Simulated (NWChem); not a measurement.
## Run report: PH2, geometry relaxation

The run: geometry relaxation of PH2, multiplicity 2, SMILES [PH2]. Method and program: B3PW91/def2-TZVPD, UKS, dispersion D3(0) (NWChem 7.3.0).

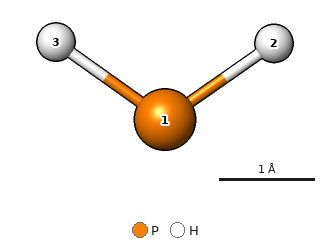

The input geometry (ball-and-stick view, seen at a tilt; atoms are numbered from 1 in the order of the input). Bond lengths as drawn: H–P 1.41 Å.

Input file
```python
from rdkit import Chem
from rdkit.Chem import AllChem
from ase import Atoms
from ase.calculators.nwchem import NWChem
from ase.optimize import LBFGS

m = Chem.AddHs(Chem.MolFromSmiles('[PH2]'))
AllChem.EmbedMolecule(m, randomSeed=127)
AllChem.UFFOptimizeMolecule(m)
molecule = Atoms([x.GetSymbol() for x in m.GetAtoms()], positions=m.GetConformer().GetPositions())

calc = NWChem(
    label='sp',
    theory='dft',
    memory='2200 mb',
    basis='def2-TZVPD',
    basispar='spherical bse',
    dft={'xc': 'b3pw91', 'mult': '2', 'disp': 'vdw 3', 'grid': 'medium', 'iterations': '150', 'print': 'low'},
)
molecule.calc = calc

opt = LBFGS(molecule, trajectory="opt.traj")
done = opt.run(fmax=0.05, steps=50)
print("converged:", done)
e = molecule.get_potential_energy()
print(f"E = {e:.6f} eV")
for s, p in zip(molecule.symbols, molecule.positions):
    print(f"{s:2s} {p[0]:11.6f} {p[1]:11.6f} {p[2]:11.6f}")
```

File sp.nwi
```
title "sp"

permanent_dir sp

scratch_dir sp

start sp

geometry units angstrom nocenter noautosym noautoz
  P  -2.9580483781724404e-03 6.6240955352110287e-01 0.0000000000000000e+00
  H  -1.0188135891899175e+00 -3.3575869867915120e-01 0.0000000000000000e+00
  H  1.0217741203527806e+00 -3.2664715930378802e-01 0.0000000000000000e+00
end

memory 2200 mb

basis spherical bse noprint
   * library def2-TZVPD
end

dft
  xc b3pw91
  mult 2
  disp vdw 3
  grid medium
  iterations 150
  print low
end

task dft gradient
```

Machine: 1 thread of Intel Xeon (Granite Rapids), 16 GiB of memory available, shared host.

Launch command:
```bash
export ASE_NWCHEM_COMMAND="nwchem PREFIX.nwi > PREFIX.nwo"
python run.py
```

Output
```
[19:03:51] UFFTYPER: Unrecognized charge state for atom: 0
[19:03:51] UFFTYPER: Unrecognized charge state for atom: 0
       Step          Energy          fmax
LBFGS:    0    -9319.299167        1.872913
LBFGS:    1    -9319.363145        1.124560
LBFGS:    2    -9319.436509        0.845147
LBFGS:    3    -9319.461162        0.789419
LBFGS:    4    -9319.505310        0.507181
LBFGS:    5    -9319.513603        0.143160
LBFGS:    6    -9319.514047        0.006582
converged: True
E = -9319.514047 eV
P    -0.002958    0.662410    0.000000
H    -1.018814   -0.335759    0.000000
H     1.021774   -0.326647    0.000000
```

Trajectory as extended XYZ (Å, eV, eV/Å), 7 frames, from step=0 to step=6
```
3
Properties=species:S:1:pos:R:3:forces:R:3 step=0 energy=-9319.29917
P    -0.0024    0.5419    0.0000   -0.0083   1.8729   0.0000
H    -1.1482   -0.2761    0.0000    0.3111  -0.9351   0.0000
H     1.1506   -0.2658    0.0000   -0.3028  -0.9378   0.0000
3
Properties=species:S:1:pos:R:3:forces:R:3 step=1 energy=-9319.36314
P    -0.0025    0.5686    0.0000   -0.0050   1.1245   0.0000
H    -1.1438   -0.2894    0.0000    0.5705  -0.5597   0.0000
H     1.1463   -0.2792    0.0000   -0.5654  -0.5648   0.0000
3
Properties=species:S:1:pos:R:3:forces:R:3 step=2 energy=-9319.43651
P    -0.0028    0.6247    0.0000    0.0009  -0.2091   0.0000
H    -1.1191   -0.3173    0.0000    0.8382   0.1083   0.0000
H     1.1219   -0.3073    0.0000   -0.8390   0.1008   0.0000
3
Properties=species:S:1:pos:R:3:forces:R:3 step=3 energy=-9319.46116
P    -0.0029    0.6422    0.0000    0.0021  -0.4602   0.0000
H    -1.0979   -0.3260    0.0000    0.7541   0.2335   0.0000
H     1.1008   -0.3162    0.0000   -0.7562   0.2267   0.0000
3
Properties=species:S:1:pos:R:3:forces:R:3 step=4 energy=-9319.50531
P    -0.0030    0.6686    0.0000    0.0022  -0.5072   0.0000
H    -1.0388   -0.3389    0.0000    0.3145   0.2550   0.0000
H     1.0418   -0.3296    0.0000   -0.3167   0.2522   0.0000
3
Properties=species:S:1:pos:R:3:forces:R:3 step=5 energy=-9319.51360
P    -0.0030    0.6663    0.0000    0.0006  -0.1432   0.0000
H    -1.0190   -0.3377    0.0000    0.0432   0.0717   0.0000
H     1.0220   -0.3286    0.0000   -0.0439   0.0714   0.0000
3
Properties=species:S:1:pos:R:3:forces:R:3 step=6 energy=-9319.51405
P    -0.0030    0.6624    0.0000    0.0000  -0.0066   0.0000
H    -1.0188   -0.3358    0.0000   -0.0041   0.0032   0.0000
H     1.0218   -0.3266    0.0000    0.0041   0.0033   0.0000
```

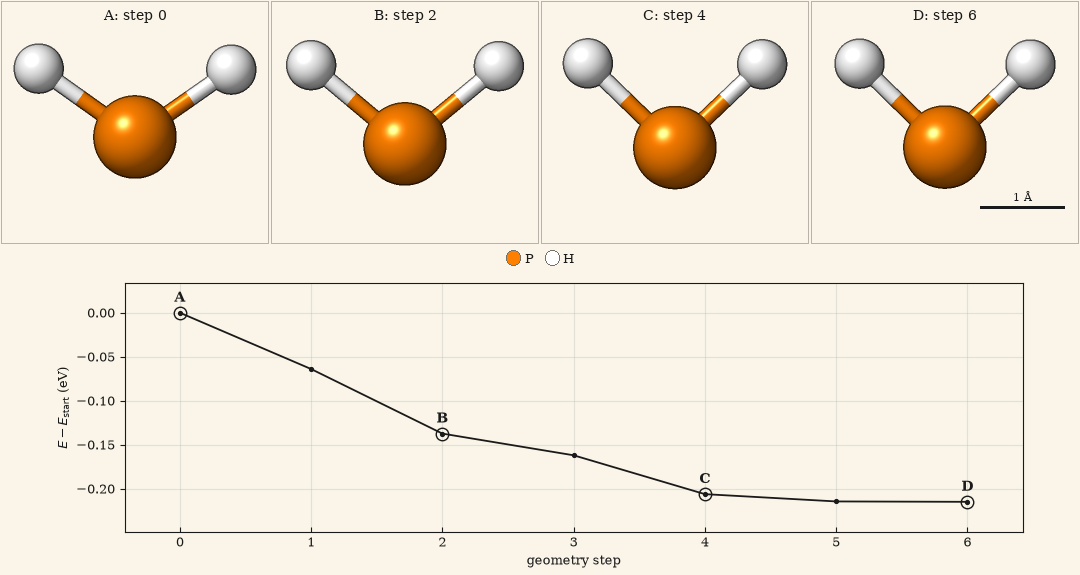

Frames of the relaxation (ball-and-stick view, seen at a tilt) above the curves, on which the letters mark them (steps are counted from 0).

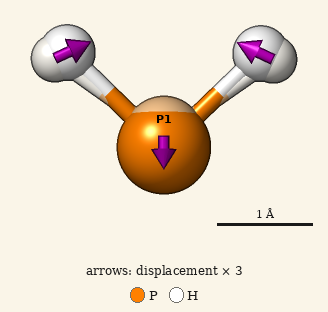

Start (faint) and end (solid) with the displacements as pink arrows, magnified 3 times (ball-and-stick view, seen at a tilt). The two geometries are laid on each other by the best rigid fit. The largest moves after the best rigid fit, 0.14 Å, are those of H2 and H3. By element the largest moves are H 0.14 Å, P 0.12 Å. Among the contacts that change: P1–H2 1.408 → 1.424 Å. Among the angles that change: H2–P1–H3 109.5° → 91.5°. Over 6 geometry steps the energy falls by 0.215 eV. Largest force component: 1.9 eV/Å at the start, 0.0066 eV/Å at the end. (Atoms are counted from 1 in the order of the input.)

Key numbers

```csv
quantity,value
outcome,converged
total energy,−342.485827 hartree
dispersion energy,−0.000082 hartree
largest force,0.007 eV/Å
⟨S²⟩,0.757
wall time,25 s
peak memory,0.13 GiB
```
